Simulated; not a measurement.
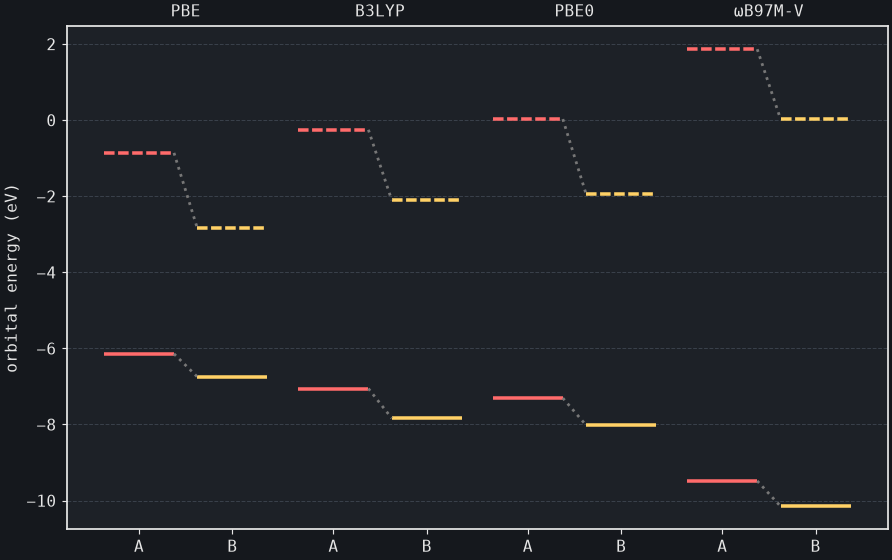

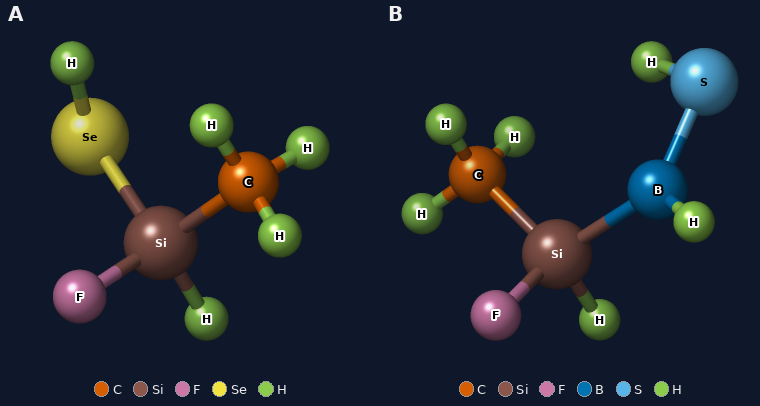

One change: A, CH₅FSeSi (SMILES C[Si@@H](F)[SeH]), becomes B, CH₆BFSSi (SMILES C[Si@H](F)BS). SeH on Si is replaced by BH₂S (bound through B). HOMO (solid) and LUMO (dashed) computed in def2-TZVPP at PBE0-D4/def2-TZVP geometries, both minima by their frequencies, gas phase. Empty levels above zero depend strongly on the basis.

### What does the change do to HOMO and LUMO?

PBE: the HOMO falls by 0.61 eV, the LUMO falls by 1.98 eV, and the separation goes from 5.28 to 3.91 eV. B3LYP: the HOMO falls by 0.78 eV, the LUMO falls by 1.85 eV, and the separation goes from 6.80 to 5.73 eV. PBE0: the HOMO falls by 0.71 eV, the LUMO falls by 1.97 eV, and the separation goes from 7.33 to 6.07 eV. ωB97M-V: the HOMO falls by 0.67 eV, the LUMO falls by 1.84 eV, and the separation goes from 11.35 to 10.18 eV.

### Do the functionals agree on the effect?

They agree on the direction for both levels; the HOMO shift lies between −0.78 and −0.61 eV and the LUMO shift between −1.98 and −1.84 eV, while the separations themselves differ by up to 6.3 eV between functionals.

Caveats: one conformer of each flexible molecule.
